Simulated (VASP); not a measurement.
**A VASP study of LiH (r2SCAN + rVV10): structure first, properties next**

Aim: relax LiH, then compute properties on the relaxed cell. The steps: relaxing cell and atoms (r2SCAN + rVV10), second relaxation, density, ELF and potential (r2SCAN + rVV10), bands along the symmetry lines (r2SCAN + rVV10), density of states (r2SCAN + rVV10), volume scan with r2SCAN + rVV10, fit for r2SCAN + rVV10, field gradients at the nuclei (r2SCAN + rVV10) and a single point (r2SCAN + rVV10), changed input. The start is a cell from a database of measured crystal structures.

Method: r2SCAN with rVV10; plane waves and PAW (Li_sv, H), in VASP 6.6.1.

The database entry behind the starting cell differs from later determinations by our own check (the deuteride, about 0.2 % short), so it need not match the best structure at ambient conditions.

## Step 1: Set-up

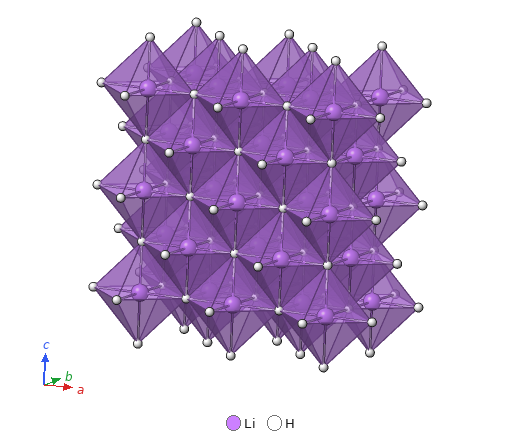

The starting structure, seen from a free direction (lithium purple, hydrogen white). 2×1×2 cells are drawn. This picture shows the conventional cell, with its axes. Some periodic images of atoms are drawn too.

## Step 2: Relaxing cell and atoms (r2SCAN + rVV10)

The start need not lie at this functional's minimum. ISIF = 3 frees volume, shape and positions, and EDIFFG sets the threshold on forces and stress at which the search stops. r2SCAN adds the kinetic-energy density, costs more than a GGA and is run with LASPH. LUSE_VDW switches on a nonlocal correlation term for dispersion.

File INCAR:

```
SYSTEM = LiH
PREC = Accurate
ENCUT = 650
EDIFF = 1E-06
NELM = 100
ISMEAR = 0
SIGMA = 0.05
LREAL = .FALSE.
ALGO = Normal
METAGGA = R2SCAN
LUSE_VDW = .TRUE.
IVDW_NL = 2
BPARAM = 11.95
CPARAM = 0.0093
LASPH = .TRUE.
NBANDS = 8
LORBIT = 11
LWAVE = .FALSE.
LCHARG = .FALSE.
KPAR = 2
IBRION = 2
NSW = 60
ISIF = 3
EDIFFG = -0.01
```

File POSCAR:

```
LiH
1.0
    0.0000000000      2.0367500000      2.0367500000
    2.0367500000      0.0000000000      2.0367500000
    2.0367500000      2.0367500000      0.0000000000
Li H
1 1
Direct
    0.0000000000      0.0000000000      0.0000000000
    0.5000000000      0.5000000000      0.5000000000
```

File KPOINTS:

```
Automatic mesh
0
Gamma
9 9 9
0 0 0
```

PAW data sets: Li_sv and H (PBE family, release 64).

On the command line:

```console
$ mpirun -np 2 vasp_std
```

Log:

```text
[banner, memory and clock lines left out]
running    2 mpi-ranks, on    1 nodes
 distrk:  each k-point on    1 cores,    2 groups
 distr:  one band on    1 cores,    1 groups

 POSCAR found type information on POSCAR LiH
 POSCAR found :  2 types and       2 ions
|                                                                             |
|               ----> ADVICE to this user running VASP <----                  |
|                                                                             |
|     You have switched on vdW-DFT.                                           |
|     This routine was written and supplied by Jiri Klimes. We recommend      |
|     that you carefully read and cite the following publications:            |
|       J. Klimes, D.R. Bowler, A. Michelides                                 |
|          J. Phys.: Cond Matt. 22 022201 (2010)                              |
|       J. Klimes, D.R. Bowler, A. Michelides                                 |
|          Phys. Rev. B. 83, 195131 (2011)                                    |
|     and references therein.                                                 |
|                                                                             |

|                                                                             |
|               ----> ADVICE to this user running VASP <----                  |
|                                                                             |
|     You enforced a specific xc type in the INCAR file but a different       |
|     [... a line on the potential file left out ...]
|     I HOPE YOU KNOW WHAT YOU ARE DOING!                                     |
|                                                                             |

 LDA part: xc-table for (None), standard interpolation
 POSCAR, INCAR and KPOINTS ok, starting setup
 FFT: planning ... GRIDC
 FFT: planning ... GRID_SOFT
 FFT: planning ... GRID
 WAVECAR not read
 entering main loop
       N       E                     dE             d eps       ncg     rms          rms(c)
Total rVV10 correction in eV:      0.0938655     4.0000000
Total rVV10 correction in eV:      0.0938655     4.0000000
DAV:   1    -0.327859777691E+01   -0.32786E+01   -0.17376E+03   568   0.537E+02
DAV:   2    -0.723184406625E+01   -0.39532E+01   -0.39532E+01   760   0.516E+01
DAV:   3    -0.728931171939E+01   -0.57468E-01   -0.57468E-01   688   0.621E+00
DAV:   4    -0.729005876916E+01   -0.74705E-03   -0.74705E-03   888   0.471E-01
DAV:   5    -0.729005962692E+01   -0.85776E-06   -0.85776E-06   688   0.143E-02    0.269E+00
Total rVV10 correction in eV:      0.0989229     3.9999999
Total rVV10 correction in eV:      0.0989229     3.9999999
DAV:   6    -0.676977764993E+01    0.52028E+00   -0.18661E-01   808   0.315E+00    0.159E+00
Total rVV10 correction in eV:      0.1081317     3.9999999
Total rVV10 correction in eV:      0.1081317     3.9999999
DAV:   7    -0.670711864217E+01    0.62659E-01   -0.21786E-01   560   0.228E+00    0.293E-01
Total rVV10 correction in eV:      0.1069325     3.9999999
Total rVV10 correction in eV:      0.1069325     3.9999999
DAV:   8    -0.670757971085E+01   -0.46107E-03   -0.83143E-03   608   0.726E-01    0.121E-01
Total rVV10 correction in eV:      0.1077987     3.9999999
Total rVV10 correction in eV:      0.1077987     3.9999999
DAV:   9    -0.670797138648E+01   -0.39168E-03   -0.13279E-03   776   0.310E-01    0.282E-02
Total rVV10 correction in eV:      0.1075953     3.9999999
Total rVV10 correction in eV:      0.1075953     3.9999999
DAV:  10    -0.670797210355E+01   -0.71707E-06   -0.79776E-05   680   0.702E-02    0.331E-03
Total rVV10 correction in eV:      0.1076061     3.9999999
Total rVV10 correction in eV:      0.1076061     3.9999999
DAV:  11    -0.670797358712E+01   -0.14836E-05   -0.29204E-06   800   0.173E-02    0.537E-04
Total rVV10 correction in eV:      0.1076080     3.9999999
Total rVV10 correction in eV:      0.1076080     3.9999999
DAV:  12    -0.670797389170E+01   -0.30458E-06   -0.70145E-08   544   0.240E-03
Total rVV10 correction in eV:      0.1076090     3.9999999
Total rVV10 correction in eV:      0.1076090     3.9999999
   1 F= -.67079739E+01 E0= -.67079739E+01  d E =-.670797E+01
 curvature:   0.00 expect dE= 0.000E+00 dE for cont linesearch  0.000E+00
 trial: gam= 0.00000 g(F)=  0.876E-65 g(S)=  0.373E-02 ort = 0.000E+00 (trialstep = 0.100E+01)
 search vector abs. value=  0.373E-02
 bond charge predicted
       N       E                     dE             d eps       ncg     rms          rms(c)
Total rVV10 correction in eV:      0.1076839     3.9999999
Total rVV10 correction in eV:      0.1076839     3.9999999
DAV:   1    -0.671189623091E+01   -0.39226E-02   -0.20411E-02   616   0.111E+00    0.287E-01
Total rVV10 correction in eV:      0.1074691     3.9999996
Total rVV10 correction in eV:      0.1074691     3.9999996
DAV:   2    -0.671137791021E+01    0.51832E-03   -0.22021E-03   616   0.409E-01    0.189E-01
Total rVV10 correction in eV:      0.1072146     3.9999996
Total rVV10 correction in eV:      0.1072146     3.9999996
DAV:   3    -0.671114987881E+01    0.22803E-03   -0.21980E-04   816   0.114E-01    0.251E-02
Total rVV10 correction in eV:      0.1072391     3.9999996
Total rVV10 correction in eV:      0.1072391     3.9999996
DAV:   4    -0.671113790671E+01    0.11972E-04   -0.15565E-05   640   0.358E-02    0.214E-03
Total rVV10 correction in eV:      0.1072352     3.9999996
Total rVV10 correction in eV:      0.1072352     3.9999996
DAV:   5    -0.671113888125E+01   -0.97454E-06   -0.11076E-06   648   0.109E-02
Total rVV10 correction in eV:      0.1072325     3.9999996
Total rVV10 correction in eV:      0.1072325     3.9999996
   2 F= -.67111389E+01 E0= -.67111389E+01  d E =-.316499E-02
[...]
3 F= -.67151952E+01 E0= -.67151952E+01  d E =-.722133E-02
 curvature:  -1.66 expect dE=-0.210E-03 dE for cont linesearch -0.210E-03
 ZBRENT: extrapolating
 opt :   4.1561  next Energy=    -6.715479 (dE=-0.751E-02)
 bond charge predicted
       N       E                     dE             d eps       ncg     rms          rms(c)
Total rVV10 correction in eV:      0.1064450     3.9999996
Total rVV10 correction in eV:      0.1064450     3.9999996
DAV:   1    -0.671597297782E+01   -0.77677E-03   -0.15095E-02   616   0.949E-01    0.246E-01
Total rVV10 correction in eV:      0.1062645     3.9999997
Total rVV10 correction in eV:      0.1062645     3.9999997
DAV:   2    -0.671554573408E+01    0.42724E-03   -0.12223E-03   592   0.326E-01    0.157E-01
Total rVV10 correction in eV:      0.1060608     3.9999997
Total rVV10 correction in eV:      0.1060608     3.9999997
DAV:   3    -0.671539183800E+01    0.15390E-03   -0.15358E-04   808   0.100E-01    0.161E-02
Total rVV10 correction in eV:      0.1060741     3.9999997
Total rVV10 correction in eV:      0.1060741     3.9999997
DAV:   4    -0.671538712254E+01    0.47155E-05   -0.78879E-06   632   0.280E-02    0.183E-03
Total rVV10 correction in eV:      0.1060716     3.9999997
Total rVV10 correction in eV:      0.1060716     3.9999997
DAV:   5    -0.671538563901E+01    0.14835E-05   -0.14146E-06   600   0.123E-02    0.582E-04
Total rVV10 correction in eV:      0.1060693     3.9999997
Total rVV10 correction in eV:      0.1060693     3.9999997
DAV:   6    -0.671538562872E+01    0.10287E-07   -0.38265E-08   360   0.235E-03
Total rVV10 correction in eV:      0.1060684     3.9999997
Total rVV10 correction in eV:      0.1060684     3.9999997
   4 F= -.67153856E+01 E0= -.67153856E+01  d E =-.741174E-02
 curvature:  -2.26 expect dE=-0.195E-04 dE for cont linesearch -0.195E-04
 trial: gam= 0.00000 g(F)=  0.537E-59 g(S)=  0.864E-05 ort =-0.180E-03 (trialstep = 0.163E+01)
 search vector abs. value=  0.864E-05
 reached required accuracy - stopping structural energy minimisation
```

It took 84 s on 2 MPI ranks of AMD EPYC 7R43, shared host; peak memory 0.34 GiB.

Lines that name or quote the potential files are left out of all logs, and their timing lines are given in words.

Parts of OUTCAR (step 2):

```text
ion  position               nearest neighbor table
   1  0.000  0.000  0.000-
   2  0.500  0.500  0.500-

  LATTYP: Found a face centered cubic cell.
 ALAT       =     4.0735000000

 Subroutine GETGRP returns: Found 48 space group operations
 (whereof 48 operations were pure point group operations)

The static configuration has the point symmetry O_h .

 Found     35 irreducible k-points:

   k-points           NKPTS =     35   k-points in BZ     NKDIM =     35   number of bands    NBANDS=      8

   dimension x,y,z NGX =    24 NGY =   24 NGZ =   24
   dimension x,y,z NGXF=    48 NGYF=   48 NGZF=   48

   ENCUT  =  650.0 eV  47.77 Ry    6.91 a.u.   5.99  5.99  5.99*2*pi/ulx,y,z

   NELECT =       4.0000    total number of electrons

 k-points in reciprocal lattice and weights: Automatic mesh
   0.00000000  0.00000000  0.00000000       0.001
   0.11111111  0.00000000  0.00000000       0.011
   0.22222222  0.00000000  0.00000000       0.011
   0.33333333  0.00000000  0.00000000       0.011
   0.44444444  0.00000000  0.00000000       0.011
   0.11111111  0.11111111  0.00000000       0.008
   0.22222222  0.11111111  0.00000000       0.033
   0.33333333  0.11111111  0.00000000       0.033
   0.44444444  0.11111111  0.00000000       0.033
[...]
-0.33333333  0.44444444  0.11111111       0.033
  -0.33333333  0.44444444  0.22222222       0.033

 average (electrostatic) potential at core
       1 -67.5312       2 -35.6553

 E-fermi :   0.2613

 k-point     1 :       0.0000    0.0000    0.0000
  band No.  band energies     occupation
      1     -45.7559      2.00000
      2      -5.6277      2.00000
      3      17.8109      0.00000
      4      19.5099      0.00000
      5      19.5099      0.00000
      6      19.5104      0.00000
      7      23.9559      0.00000
    ...

 k-point     2 :       0.1111    0.0000    0.0000
  band No.  band energies     occupation
      1     -45.7503      2.00000
      2      -5.4048      2.00000
      3      15.6041      0.00000
      4      18.3542      0.00000
      5      18.9648      0.00000
      6      18.9652      0.00000
      7      23.7946      0.00000
    ...

 k-point     3 :       0.2222    0.0000    0.0000
  band No.  band energies     occupation
      1     -45.7359      2.00000
      2      -4.7580      2.00000
      3      11.5824      0.00000
      4      16.8803      0.00000
      5      18.2333      0.00000
      6      18.2336      0.00000
      7      24.2032      0.00000
    ...

  Total        0.0109259      0.0109259      0.0109259     -0.0000000      0.0000000      0.0000000
  in kB        1.1100180      1.1100180      1.1100180     -0.0000000      0.0000000      0.0000000
  external PRESSURE =       1.1100180 kB  Pullay stress =       0.0000000 kB

  energy-cutoff  :      650.00
  volume of cell :       15.77
      direct lattice vectors                 reciprocal lattice vectors
     0.000000000  1.990381925  1.990381925    -0.251208069  0.251208069  0.251208069
     1.990381925  0.000000000  1.990381925     0.251208069 -0.251208069  0.251208069
     1.990381925  1.990381925  0.000000000     0.251208069  0.251208069 -0.251208069

 POSITION                                       TOTAL-FORCE (eV/Angst)
 -----------------------------------------------------------------------------------
      1.99038      3.98076      1.99038         0.000000      0.000000     -0.000000
      1.99038      1.99038      1.99038        -0.000000     -0.000000      0.000000
 -----------------------------------------------------------------------------------
    total drift:                               -0.000000     -0.000000      0.000000

  FREE ENERGIE OF THE ION-ELECTRON SYSTEM (eV)
  ---------------------------------------------------
  free  energy   TOTEN  =        -6.7153856287 eV

  energy  without entropy=       -6.7153856287  energy(sigma->0) =       -6.71538563

 reached required accuracy - stopping structural energy minimisation

 total charge
# of ion       s       p       d       tot
------------------------------------------
    1        2.018   0.019   0.000   2.037
    2        0.557   0.002   0.000   0.559
--------------------------------------------------
tot          2.575   0.021   0.000   2.596

[... 3 further parts left out ...]
```

The gap is read on the k-mesh alone, so it is an upper bound where the band edges lie off the mesh. The PAW data sets were made with PBE, which is usual practice but a small mismatch for other functionals. The run keeps the 48 symmetry operations of its start, so it cannot find a distortion of lower symmetry.

Step by step:

| step | energy less that of the first step (eV) | largest force (eV/Å) | pressure (GPa) | volume (Å³) |
| --- | --- | --- | --- | --- |
| 1 | 0.0000 | 0.0000 | -2.15 | 16.90 |
| 2 | -0.0032 | 0.0000 | -1.53 | 16.62 |
| 3 | -0.0072 | 0.0000 | -0.42 | 15.99 |
| 4 | -0.0074 | 0.0000 | 0.11 | 15.77 |

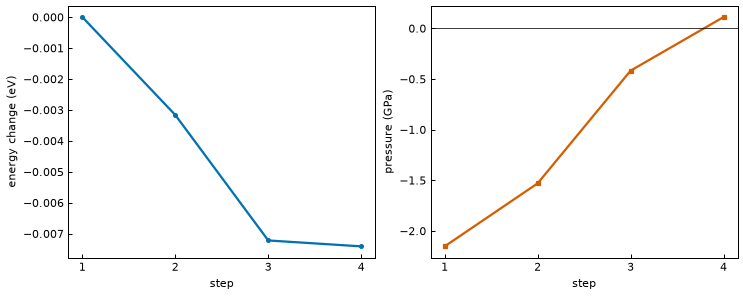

Energy and pressure along the relaxation.

| conventional cell, symmetrised | before | after | change |
| --- | --- | --- | --- |
| a (Å) | 4.074 | 3.981 | -2.3 % |
| b (Å) | 4.074 | 3.981 | -2.3 % |
| c (Å) | 4.074 | 3.981 | -2.3 % |
| volume (Å³/atom) | 8.45 | 7.89 | -6.7 % |

The relaxed structure:

```xyz
2
Lattice="0.0000 1.9904 1.9904 1.9904 0.0000 1.9904 1.9904 1.9904 0.0000" Properties=species:S:1:pos:R:3 pbc="T T T"
Li    0.0000    0.0000    0.0000
H     1.9904    1.9904    1.9904
```

This step gave:

- electrons: 4
- bands: 8
- irreducible k-points: 35
- symmetry operations: 48
- free energy (TOTEN): -6.715 eV
- Fermi energy: 0.2613 eV
- pressure: 0.1110 GPa
- metallic: no
- valence top at k: -0.4444, 0.4444, 0
- conduction bottom at k: -0.4444, 0.4444, 0
- least direct gap at k: -0.4444, 0.4444, 0
- SCF cycles over all ionic steps: 30
- gap on the k-mesh: 3.843 eV
- least direct gap on the k-mesh: 3.843 eV

It ends with forces that vanish by symmetry and a pressure of 0.11 GPa. The volume lies -6.7 % from that of the database's start, which holds the thermal and zero-point expansion of its experiment.

[end of part 1 of 5]

[Lines on the potential files, build, host, timing and source positions are cut from VASP's logs without a mark.]

[Logs are printed without paths, hosts, clocks, repeated set-up lines and the standing remarks that a program may print on its own settings, such as how far it seeks lower states.]

[Hosts, paths, dates, database ids (printed as entryN), source tags and the programs' standing remarks are cut or masked in the printed files.]

[A measured line is paired with the nearest computed mode of its activity, which favours agreement.]

[In band tables of VASP the shares of atoms and orbitals are scaled to a sum of 1 inside the atoms' spheres.]
